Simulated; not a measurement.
How methods differ on SiH2F2 (SMILES F[SiH2]F)

SiH2F2 has 5 atoms, charge 0, and is taken as a singlet. As SMILES, `F[SiH2]F`. The shape was relaxed beforehand at wB97X-V/def2-SVP.

```xyz
5

F    -1.0957    0.5465    0.9959
Si   -0.0059   -0.0006   -0.0608
F     1.2670   -0.5287    0.7788
H    -0.5925   -1.1411   -0.7964
H     0.4271    1.1238   -0.9176
```

Each level gives the dissociation energy of the H5–Si2 bond into doublet H and doublet SiHF2 (shapes relaxed at wB97X-V/def2-SVP, no zero-point term) (eV). The values are calculated.

```
             level                    kind  program  value (eV)  CPU time (all runs)
     HF/def2-TZVPP            Hartree–Fock  unnamed        3.55                2.5 s
    PBE/def2-TZVPP                     GGA  unnamed        4.07                4.3 s
 r2SCAN/def2-TZVPP                meta-GGA  unnamed        4.17                 11 s
  B3LYP/def2-TZVPP           global hybrid  unnamed        4.28                5.9 s
PBE0-D4/def2-TZVPP           global hybrid  unnamed        4.16                5.3 s
wB97M-V/def2-TZVPP  range-separated hybrid  unnamed        4.40                 21 s
```

The values span 3.55 to 4.40 eV. Hartree–Fock misses the correlation of the electron pair that is broken and comes out low. Measured bond enthalpies also hold zero-point and thermal terms, a few tenths of an eV less. CPU times are rough (shared hosts): they show what a rung costs within a factor of a few.

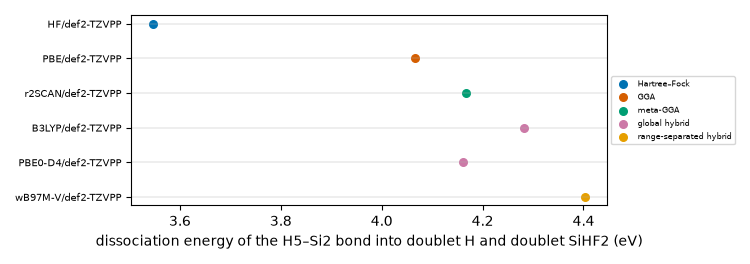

The values of the table, level by level.

Run times: 18 timed runs behind this needed 0.04 to 13 s of wall time each (median 1.9 s), on one thread of Arm Neoverse V1. Launch command of the longest: `dft run job.yaml --threads 1 --pin off --max-ram 3480MiB --events-out events.jsonl --progress --plain --runs-dir runs`. The machines were shared with other jobs. The program was a development build.
